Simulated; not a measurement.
Geometry relaxation, with input and output: AgCl

System: AgCl (2 atoms in the cell).
Method: DFT PBE, scalar-relativistic, plane waves, PAW, no spin polarisation.

The structure was made by a generator, so it may or may not be a known phase. Figures and captions count atoms from 1; the log counts them from 0 in places.

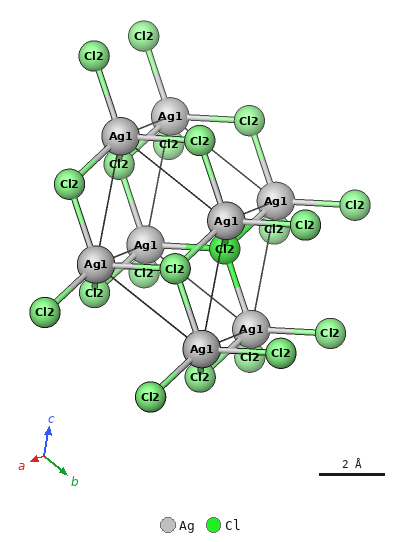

The starting structure (ball-and-stick view of the cell of the calculation, seen slightly off an axis; neighbours outside the cell are drawn fainter; atoms are numbered from 1 in the order of the input).

### Input
```yaml
crystal:
  lattice:
    - [-2.1482423919, 2.1482423919, 3.0118143214]
    - [2.1482423919, -2.1482423919, 3.0118143214]
    - [2.1482423919, 2.1482423919, -3.0118143214]
  atoms:
    - { symbol: Ag, position: [0.0, 0.0, 0.0] }
    - { symbol: Cl, position: [0.25, 0.75, 0.5] }
basis:
  ecutwfc: 420
kpoints:
  mp_grid: { grid: [10, 10, 10] }
hamiltonian:
  xc: pbe
scf:
  occupations: { method: fixed }
output:
  forces: true
  stress: true
  eigenvalues: true
relax:
  adjacent_minimum: "off"
  f_tol: 0.001
  max_steps: 60
  cell: { stress_tol: 0.01 }
```

Hardware: 1 thread of Arm Neoverse V1, 24 GiB of memory available, shared host.

Run as:
```bash
dft run input.yaml --threads 1 --pin off --max-ram 2560MiB --backend cpu --events-out ev --progress --plain --runs-dir out
```

### The program's output
```
Engine: dft, aarch64-unknown-linux-gnu
Pseudopotentials: kind: paw
Pseudopotential: Ag, paw, valence charge 19, recommended cutoff 420 eV (normal), Ag.paw
Pseudopotential: Cl, paw, valence charge 7, recommended cutoff 420 eV (normal), Cl.paw
Functional definition: PBE
  parameter kappa = 0.804
  parameter beta = 0.06672455060314922
  exchange = pbe_x(kappa = kappa, mu = beta*pi^2/3)
  correlation = pbe_c(beta = beta)
Crystal: 2 atoms, lattice volume = 55.597 Å³
Basis set: ecut = 420 eV, 1067 PW (Γ), exchange–correlation on 60×60×60 points (8 copies of the dense FFT grid, shifted against one another)
Bands: 17, of which v1, the nominal top of the filled ones, is band 13 counted from 1 (12 counted from 0)
Symmetry: 8 space group operations
Space group: I-4m2 (ITA 119), of the structure as read, at distance tolerance 3.8e-5 Å
k-points: 102 of 1000 (time reversal used)
Non-local potential: Ag, projectors of the file, l = 0: 3, l = 1: 2, l = 2: 2, l = 3: 1
Non-local potential: Cl, projectors of the file, l = 0: 2, l = 1: 2, l = 2: 2
PAW form: soft (Blöchl's): semilocal exchange-correlation on the pseudo side does not see the compensation charge
PAW one-centre angular grid: Ag, 590 points (default); XC on 64 Gauss nodes
PAW one-centre angular grid: Cl, 110 points (default); XC on 64 Gauss nodes
Initial density: superposition of atomic densities (neutral atoms: chi_scale 0, normalization atom), corrected by the library's trained network
Initial wavefunctions: pseudopotential atomic-orbital guess
Functional: x = pbe(κ = 0.804, μ = 0.2195149727645171), c = pbe(β = 0.06672455060314922)
SCF iter   1: F=—  HF=-8670.947104 eV  |F-HF|=—  |Δ(HF+E_count)|=         —  Δρ=5.13e-4  dr2=1.84e-4  ethr=1.77e-3  ⟨swp⟩=4.7  Hψ=7209  notcnv=0  defer=202
preconditioner: auto → none  [insulator: Δε(μ)=1.284 eV  Ē_g=10.522 eV  n_scr=14 (ndim 8)  ℏωp=21.1 eV  f_vac=0.219  ε∞_Penn≈5.0]
SCF iter   2: F=—  HF=-8670.948300 eV  |F-HF|=—  |Δ(HF+E_count)|=   1.20e-3  Δρ=3.87e-4  dr2=5.89e-5  ethr=7.08e-7  ⟨swp⟩=3.1  Hψ=4716  notcnv=0  defer=203
SCF iter   3: F=—  HF=-8670.948364 eV  |F-HF|=—  |Δ(HF+E_count)|=   6.42e-5  Δρ=1.55e-4  dr2=9.87e-6  ethr=2.27e-7  ⟨swp⟩=2.0  Hψ=2721  notcnv=0  defer=181
SCF iter   4: F=—  HF=-8670.948396 eV  |F-HF|=—  |Δ(HF+E_count)|=   3.17e-5  Δρ=6.63e-5  dr2=2.24e-6  ethr=3.80e-8  ⟨swp⟩=2.0  Hψ=2681  notcnv=0  defer=204
SCF iter   5: F=—  HF=-8670.948407 eV  |F-HF|=—  |Δ(HF+E_count)|=   1.09e-5  Δρ=2.00e-5  dr2=1.97e-7  ethr=8.61e-9  ⟨swp⟩=2.0  Hψ=2738  notcnv=0  defer=204
SCF iter   6: F=-8670.948407 eV  HF=-8670.948407 eV  |F-HF|=2.42e-8  |Δ(HF+E_count)|=   5.94e-7  Δρ=1.15e-5  dr2=5.37e-8  ethr=3.85e-10  ⟨swp⟩=7.2  Hψ=8423  notcnv=0
SCF 1 converged in 6 iterations: F = -8670.948407 eV  dr2 = 5.37e-8
  greatest PAW one-centre occupation: 1.000 electrons in one spin orbital (limit 2), on the Ag atom at site 0 (counted from 0), in its partial waves of l = 0
relax step   1: F+E_penalty+E_count = -8670.94840723 eV  Δ(F+E_penalty+E_count) = +0.000e0 eV  max|allowed force component| = 2.429e-17 eV/Å  Δτ_max = 0.0000 Å  P = +0.005 GPa  Ω = 55.597 Å³  (6 SCF iters, dr2 threshold 1.00e-7 eV, accepted)
Crystal: 2 atoms, lattice volume = 55.604 Å³
Initial density: handed on by an earlier stage of this run
Initial wavefunctions: those handed on with the density
iter 1 solved again at ethr=1.79e-9 eV; its pass at ethr=3.10e-3 eV (dr2=4.66e-7 eV) is discarded
SCF iter   1: F=—  HF=-8670.948408 eV  |F-HF|=—  |Δ(HF+E_count)|=         —  Δρ=2.07e-5  dr2=1.16e-7  ethr=1.79e-9  ⟨swp⟩=3.1  Hψ=9532  notcnv=0  defer=2
preconditioner: auto → none  [insulator: Δε(μ)=1.288 eV  Ē_g=10.521 eV  n_scr=14 (ndim 8)  ℏωp=21.1 eV  f_vac=0.220  ε∞_Penn≈5.0]
SCF iter   2: F=—  HF=-8670.948410 eV  |F-HF|=—  |Δ(HF+E_count)|=   2.54e-6  Δρ=8.60e-6  dr2=1.89e-8  ethr=4.45e-10  ⟨swp⟩=2.0  Hψ=2618  notcnv=0  defer=2
SCF iter   3: F=—  HF=-8670.948410 eV  |F-HF|=—  |Δ(HF+E_count)|=   2.21e-8  Δρ=3.91e-6  dr2=6.25e-9  ethr=7.27e-11  ⟨swp⟩=2.0  Hψ=2556  notcnv=0  defer=2
SCF iter   4: F=-8670.948410 eV  HF=-8670.948410 eV  |F-HF|=2.62e-10  |Δ(HF+E_count)|=   1.42e-9  Δρ=7.80e-7  dr2=2.95e-10  ethr=5.98e-12  ⟨swp⟩=5.1  Hψ=8853  notcnv=0
SCF 2 converged in 4 iterations: F = -8670.948410 eV  dr2 = 2.95e-10
relax step   2: F+E_penalty+E_count = -8670.94841038 eV  Δ(F+E_penalty+E_count) = -3.149e-6 eV  max|allowed force component| = 2.429e-17 eV/Å  Δτ_max = 0.0000 Å  P = +0.001 GPa  Ω = 55.604 Å³  energy of the carried Pulay correction = -1.154e-6 eV  (4 SCF iters, dr2 threshold 1.55e-9 eV, accepted)
Crystal: 2 atoms, lattice volume = 55.630 Å³
iter 1 solved again at ethr=2.02e-7 eV; its pass at ethr=3.10e-3 eV (dr2=5.26e-5 eV) is discarded
SCF iter   1: F=—  HF=-8670.948424 eV  |F-HF|=—  |Δ(HF+E_count)|=         —  Δρ=2.00e-4  dr2=8.44e-6  ethr=2.02e-7  ⟨swp⟩=2.9  Hψ=9853  notcnv=0  defer=202
preconditioner: auto → none  [insulator: Δε(μ)=1.295 eV  Ē_g=10.519 eV  n_scr=14 (ndim 8)  ℏωp=21.1 eV  f_vac=0.221  ε∞_Penn≈5.0]
SCF iter   2: F=—  HF=-8670.948431 eV  |F-HF|=—  |Δ(HF+E_count)|=   7.16e-6  Δρ=9.18e-5  dr2=1.59e-6  ethr=3.25e-8  ⟨swp⟩=1.3  Hψ=1986  notcnv=0  defer=49
SCF iter   3: F=—  HF=-8670.948432 eV  |F-HF|=—  |Δ(HF+E_count)|=   6.27e-7  Δρ=1.90e-5  dr2=2.12e-7  ethr=6.13e-9  ⟨swp⟩=2.1  Hψ=2573  notcnv=0  defer=2
SCF iter   4: F=—  HF=-8670.948432 eV  |F-HF|=—  |Δ(HF+E_count)|=   4.18e-8  Δρ=6.74e-6  dr2=1.92e-8  ethr=8.17e-10  ⟨swp⟩=2.4  Hψ=2729  notcnv=0  defer=2
SCF iter   5: F=—  HF=-8670.948432 eV  |F-HF|=—  |Δ(HF+E_count)|=   5.24e-9  Δρ=1.81e-6  dr2=1.69e-9  ethr=7.39e-11  ⟨swp⟩=2.1  Hψ=2585  notcnv=0  defer=2
SCF iter   6: F=-8670.948432 eV  HF=-8670.948432 eV  |F-HF|=1.82e-11  |Δ(HF+E_count)|=  5.09e-11  Δρ=2.99e-7  dr2=2.52e-11  ethr=3.88e-12  ⟨swp⟩=6.1  Hψ=7561  notcnv=0
SCF 3 converged in 6 iterations: F = -8670.948432 eV  dr2 = 2.52e-11
relax step   3: F+E_penalty+E_count = -8670.94843207 eV  Δ(F+E_penalty+E_count) = -2.169e-5 eV  max|allowed force component| = 2.429e-17 eV/Å  Δτ_max = 0.0000 Å  P = -0.012 GPa  Ω = 55.630 Å³  energy of the carried Pulay correction = -6.073e-6 eV  (6 SCF iters, dr2 threshold 1.01e-9 eV, accepted)
Crystal: 2 atoms, lattice volume = 55.618 Å³
iter 1 solved again at ethr=3.76e-9 eV; its pass at ethr=3.10e-3 eV (dr2=9.78e-7 eV) is discarded
SCF iter   1: F=—  HF=-8670.948433 eV  |F-HF|=—  |Δ(HF+E_count)|=         —  Δρ=2.47e-5  dr2=1.54e-7  ethr=3.76e-9  ⟨swp⟩=3.2  Hψ=9554  notcnv=0  defer=2
preconditioner: auto → none  [insulator: Δε(μ)=1.295 eV  Ē_g=10.520 eV  n_scr=14 (ndim 8)  ℏωp=21.1 eV  f_vac=0.221  ε∞_Penn≈5.0]
SCF iter   2: F=—  HF=-8670.948435 eV  |F-HF|=—  |Δ(HF+E_count)|=   2.52e-6  Δρ=1.16e-5  dr2=2.88e-8  ethr=5.93e-10  ⟨swp⟩=2.0  Hψ=2554  notcnv=0  defer=2
SCF iter   3: F=—  HF=-8670.948435 eV  |F-HF|=—  |Δ(HF+E_count)|=   1.06e-8  Δρ=4.64e-6  dr2=1.20e-8  ethr=1.11e-10  ⟨swp⟩=2.5  Hψ=2771  notcnv=0  defer=2
SCF iter   4: F=-8670.948435 eV  HF=-8670.948435 eV  |F-HF|=8.37e-11  |Δ(HF+E_count)|=   2.17e-9  Δρ=1.02e-6  dr2=3.81e-10  ethr=1.64e-12  ⟨swp⟩=5.6  Hψ=9437  notcnv=0
SCF 4 converged in 4 iterations: F = -8670.948435 eV  dr2 = 3.81e-10
relax step   4: F+E_penalty+E_count = -8670.94843542 eV  Δ(F+E_penalty+E_count) = -3.351e-6 eV  max|allowed force component| = 2.429e-17 eV/Å  Δτ_max = 0.0000 Å  P = -0.005 GPa  Ω = 55.618 Å³  energy of the carried Pulay correction = -3.787e-6 eV  (4 SCF iters, dr2 threshold 4.27e-10 eV, accepted)
Initial wavefunctions: pseudopotential atomic-orbital guess (no wavefunctions were taken with the density)
iter 1 solved again at ethr=7.51e-8 eV; its pass at ethr=3.10e-3 eV (dr2=1.95e-5 eV) is discarded
SCF iter   1: F=—  HF=-8670.948432 eV  |F-HF|=—  |Δ(HF+E_count)|=         —  Δρ=1.15e-5  dr2=1.18e-8  ethr=7.51e-8  ⟨swp⟩=3.0  Hψ=12022  notcnv=0  defer=202
preconditioner: auto → none  [insulator: Δε(μ)=1.295 eV  Ē_g=10.520 eV  n_scr=14 (ndim 8)  ℏωp=21.1 eV  f_vac=0.220  ε∞_Penn≈5.0]
SCF iter   2: F=—  HF=-8670.948439 eV  |F-HF|=—  |Δ(HF+E_count)|=   7.42e-6  Δρ=5.44e-6  dr2=2.41e-9  ethr=4.53e-11  ⟨swp⟩=2.3  Hψ=3161  notcnv=0  defer=166
SCF iter   3: F=—  HF=-8670.948439 eV  |F-HF|=—  |Δ(HF+E_count)|=   5.38e-8  Δρ=1.60e-6  dr2=9.19e-10  ethr=9.27e-12  ⟨swp⟩=2.0  Hψ=3058  notcnv=0  defer=166
SCF iter   4: F=—  HF=-8670.948439 eV  |F-HF|=—  |Δ(HF+E_count)|=   1.39e-9  Δρ=4.04e-7  dr2=2.65e-11  ethr=3.53e-12  ⟨swp⟩=2.8  Hψ=2958  notcnv=0  defer=166
SCF iter   5: F=—  HF=-8670.948439 eV  |F-HF|=—  |Δ(HF+E_count)|=  2.64e-10  Δρ=1.33e-7  dr2=2.90e-12  ethr=1.02e-13 (applied; sched 1.00e-12)  ⟨swp⟩=2.0  Hψ=2556  notcnv=0  defer=166
SCF iter   6: F=-8670.948439 eV  HF=-8670.948439 eV  |F-HF|=0.00e0  |Δ(HF+E_count)|=  2.91e-11  Δρ=3.08e-8  dr2=2.01e-13  ethr=1.00e-12  ⟨swp⟩=7.8  Hψ=8389  notcnv=0
SCF 5 converged in 6 iterations: F = -8670.948439 eV  dr2 = 2.01e-13
relax step   5: F+E_penalty+E_count = -8670.94843945 eV  Δ(F+E_penalty+E_count) = -4.029e-6 eV  max|allowed force component| = 2.429e-17 eV/Å  Δτ_max = 0.0000 Å  P = -0.005 GPa  Ω = 55.618 Å³  stress off target by 5.84e-3 GPa  SCF on the basis re-selected at this cell (its energy is not comparable with the rows above)  (6 SCF iters)
```

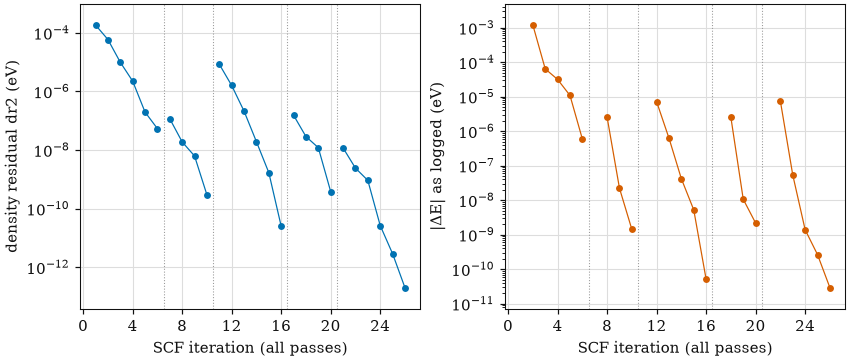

Convergence of the self-consistent field: density residual dr2 and size of the energy change against the SCF iteration. The dotted lines part the SCF passes of the relaxation: geometry steps, rejected trials and re-solves on a re-selected basis. The 5 passes take 4 to 6 iterations each, 26 in all.

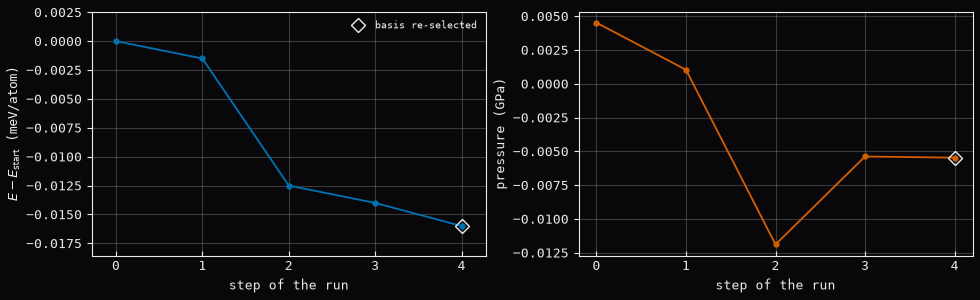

Progress of the relaxation, step by step (the first geometry is step 0 here and step 1 in the log).

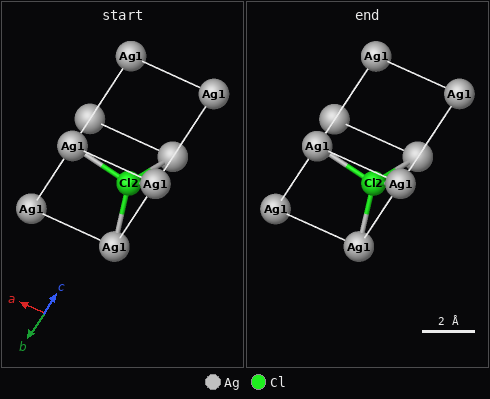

Before (left) and after (right) the relaxation, at one scale (ball-and-stick view of the cell of the calculation, seen at an oblique angle). The atoms keep their places relative to the cell (all moves are under 0.005 Å). The drawn cell changes at constant volume: a = b = c 4.278 → 4.285 Å (+0.2 %), α 119.7° → 120.0°, β 119.7° → 120.0°, γ 90.5° → 90.0°. The space group (tolerance 0.01 Å) goes from I-4m2 (No. 119) to F-43m (No. 216). The energy falls by next to nothing (0.0 meV per atom) in 3 geometry steps. All forces vanish by symmetry, so only the cell relaxes. Pressure: 0.00 GPa at the start and −0.01 GPa at the end. A last SCF at the same geometry on a re-selected plane-wave basis shifts the energy by next to nothing (0.0 meV per atom).

```
basis re-selected at this cell: Δ(F+E_penalty+E_count) = -4.029e-6 eV, ΔP = -0.000 GPa vs the last step (what re-selecting the basis moved, of the pressure what is left beyond the Pulay correction that the steps carried, after the strain that the cell walked since its last selection, with what the two solves' SCF thresholds leave and, on support functions, any second-order correction that the steps lacked; it is no measure of the basis error at this ecutwfc). This SCF's stress stands 5.84e-3 GPa from its target on what of the cell is left free (relax.cell.stress_tol is 1.00e-2 GPa) and its largest allowed force component is 2.43e-17 eV/Å (relax.f_tol is 1.00e-3 eV/Å): within both
SCF converged after 6 iterations
Free energy (F): -8670.948439 eV
Harris-Foulkes:  -8670.948439 eV  (|F-HF|=0.00e0)
Internal energy: -8670.948439 eV  (E = F + TS)
E sigma→0 (E₀):  -8670.948439 eV
Fermi energy:    4.684224 eV
--- Per-component energies (eV) ---
  E_band       = -440.852112
  E_kinetic    = 688.704802
  E_local      = -3786.279622  (includes V_loc(G=0)·N_el)
  E_nonlocal   = 112.163100
  E_hartree    = 1655.842261
  E_xc         = -289.694996
  E_vxc        = -353.727023  (∫ρ·V_xc dr)
  E_paw        = -4564.608285  (= ΣΔE_a)
  E_vpaw       = -413.398287  (= ΣTr[D̂ρ^β])
  E_aug_tail   = 0.000399  (compensation charges beyond the density's cutoff)
  E_ewald      = -2487.076099
  E_smearing   = -0.000000  (= −TS)
  E_closure    = 0.000000  (closes the sum)
  Σ components = -8670.948439   (vs F -8670.948439, Δ=0.00e0)
--- Forces (eV/Å), atoms counted from 1 ---
  atom   1  Ag    -0.00000000    -0.00000000    -0.00000000
  atom   2  Cl    -0.00000000    -0.00000000    -0.00000000
  max |Σ_I F_I| component: 6.25e-17 eV/Å
--- Stress (GPa, compression-positive) ---
       -0.005278      -0.000000       0.000000
       -0.000000      -0.005278       0.000000
        0.000000       0.000000      -0.005839
  P = ⅓ Tr σ = -0.0055 GPa (-0.055 kbar)
--- Band table (eV; the first three rows and the last of 102) ---
  k-point 0: bands = ["-84.7933", "-48.3274", "-48.3274", "-48.3274", "-9.9783", "0.8037", "0.8038", "0.8038", "2.6683", "2.6684", "4.6840", "4.6842", "4.6842", "5.9789", "12.7426", "12.7428", "12.7428"]
  k-point 1: bands = ["-84.7933", "-48.3275", "-48.3275", "-48.3275", "-9.9578", "0.7539", "0.8370", "0.8372", "2.6466", "2.6813", "4.4415", "4.5707", "4.5710", "6.4241", "12.3118", "12.8794", "12.8797"]
  k-point 2: bands = ["-84.7933", "-48.3277", "-48.3275", "-48.3275", "-9.9042", "0.6438", "0.9338", "0.9341", "2.5977", "2.7154", "4.0479", "4.2710", "4.2715", "7.3353", "11.5007", "13.2902", "13.2910"]
  k-point 101: bands = ["-84.7933", "-48.3283", "-48.3278", "-48.3278", "-9.7630", "0.4835", "1.2958", "1.2958", "2.7175", "2.8062", "3.0500", "3.4165", "3.4165", "9.5536", "10.0176", "13.3450", "15.2034"]
--- Relaxed structure (4 steps of the walk, 4 accepted, 1 SCFs on fresh bases) ---
  F+E_penalty+E_count = -8670.94843945 eV   max|allowed force component| = 2.429e-17 eV/Å   (the final SCF, on the basis selected at the relaxed cell)
  cell:  # Å, volume = 55.6177 Å³
    - [-2.142182677077228, 2.142182677077228, 3.0299843007876124]
    - [2.142182677077228, -2.142182677077228, 3.0299843007876124]
    - [2.142182677077228, 2.142182677077228, -3.0299843007876124]
  atoms:
    - { symbol: Ag, position: [-4.526451694378261e-36, 6.131403573264748e-34, 5.926274458202912e-34] }
    - { symbol: Cl, position: [0.25, 0.75, 0.49999999999999994] }
```

### Trajectory as extended XYZ (Å, eV, eV/Å), 5 frames, from step=1 to step=5
```
2
Lattice="-2.1482 2.1482 3.0118 2.1482 -2.1482 3.0118 2.1482 2.1482 -3.0118" Properties=species:S:1:pos:R:3:forces:R:3 step=1 energy=-8670.94841 pressure_GPa=0.00
Ag    0.0000    0.0000    0.0000    0.0000   0.0000   0.0000
Cl    2.1482    0.0000    1.5059    0.0000   0.0000   0.0000
2
Lattice="-2.1479 2.1479 3.0131 2.1479 -2.1479 3.0131 2.1479 2.1479 -3.0131" Properties=species:S:1:pos:R:3:forces:R:3 step=2 energy=-8670.94841 pressure_GPa=0.00
Ag    0.0000    0.0000    0.0000    0.0000   0.0000   0.0000
Cl    2.1479    0.0000    1.5066    0.0000   0.0000   0.0000
2
Lattice="-2.1430 2.1430 3.0284 2.1430 -2.1430 3.0284 2.1430 2.1430 -3.0284" Properties=species:S:1:pos:R:3:forces:R:3 step=3 energy=-8670.94843 pressure_GPa=-0.01
Ag    0.0000    0.0000    0.0000    0.0000   0.0000   0.0000
Cl    2.1430    0.0000    1.5142    0.0000   0.0000   0.0000
2
Lattice="-2.1422 2.1422 3.0300 2.1422 -2.1422 3.0300 2.1422 2.1422 -3.0300" Properties=species:S:1:pos:R:3:forces:R:3 step=4 energy=-8670.94844 pressure_GPa=-0.01
Ag    0.0000    0.0000    0.0000    0.0000   0.0000   0.0000
Cl    2.1422    0.0000    1.5150    0.0000   0.0000   0.0000
2
Lattice="-2.1422 2.1422 3.0300 2.1422 -2.1422 3.0300 2.1422 2.1422 -3.0300" Properties=species:S:1:pos:R:3:forces:R:3 step=5 energy=-8670.94844 pressure_GPa=-0.01
Ag    0.0000    0.0000    0.0000    0.0000   0.0000   0.0000
Cl    2.1422    0.0000    1.5150    0.0000   0.0000   0.0000
```

### Summary

```tsv
quantity	value
outcome	converged
space group (tolerance 0.01 Å)	I-4m2 (119) → F-43m (216)
electrons treated	26
free energy	−8670.9484 eV
Fermi energy	4.684 eV
gap on the k-point mesh	1.29 eV
pressure	−0.01 GPa
final volume	55.62 Å³
largest force (length of the vector) at the end	under 0.001 eV/Å
final cell	a = 4.285 Å, b = 4.285 Å, c = 4.285 Å, α = 120.01°, β = 120.01°, γ = 89.99°
wall time	42 s
peak memory	0.4 GiB
```
